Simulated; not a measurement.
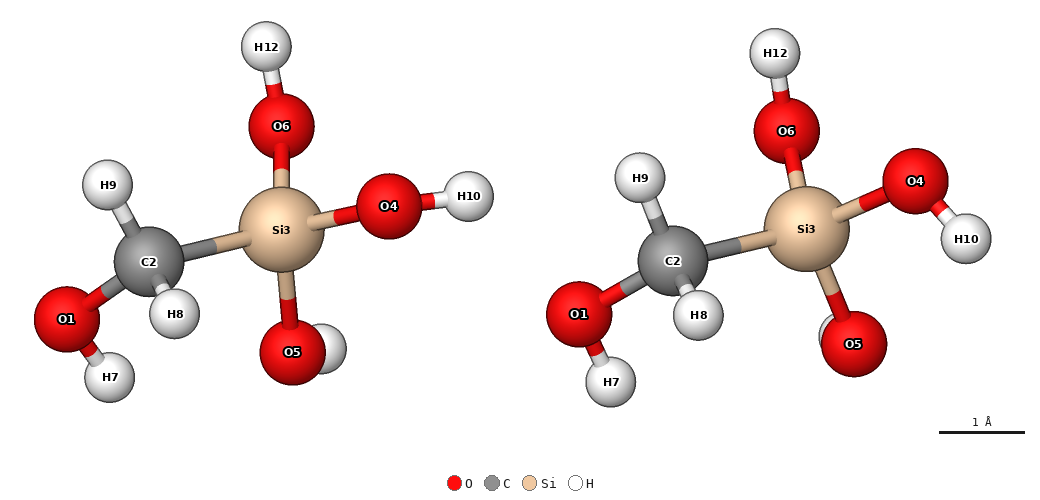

Two geometries of CH$_{6}$O$_{4}$Si, drawn at one scale. One is the start of a relaxation, the other its converged end. A ball-and-stick model, seen from a free direction.

These are results of an electronic-structure code, RKS PBE-D4/6-31G, not measurements. Set-up: no spin polarisation; force threshold 0.02 eV/Å; at most 40 steps.

### Which geometry has the lower energy?

The left one is the relaxed one. The run prepares the start of a later molecular dynamics calculation, from a guessed geometry. The largest move after the best rigid fit is that of an H atom, 0.61 Å. By element the largest moves are H 0.61 Å, O 0.50 Å, Si 0.14 Å, C 0.13 Å. Among the contacts that change: O–Si 1.649 → 1.736 Å, H–O 0.920 → 0.981 Å, C–O 1.422 → 1.463 Å, C–H 1.141 → 1.100 Å. Bond angles that change, for instance: Si–O–H 110.5° → 122.3°, O–C–Si 119.2° → 108.6°, C–Si–O 111.2° → 100.8°. Among other motions, groups turn about O–Si by about 80°, O–Si by about 30°. Over 10 accepted moves (13 points after the start) the energy falls by 73.4 kJ/mol. The largest force component goes from 3.5 to 0.014 eV/Å. The line search rejected the trial steps at points 3, 9, 11 of the run, counted from 0. Cost: 51 s on 2 threads of Arm Neoverse N1, on a shared host, peak memory 0.15 GiB.

Limits of the set-up: the basis has no polarisation functions, which atoms past neon need.
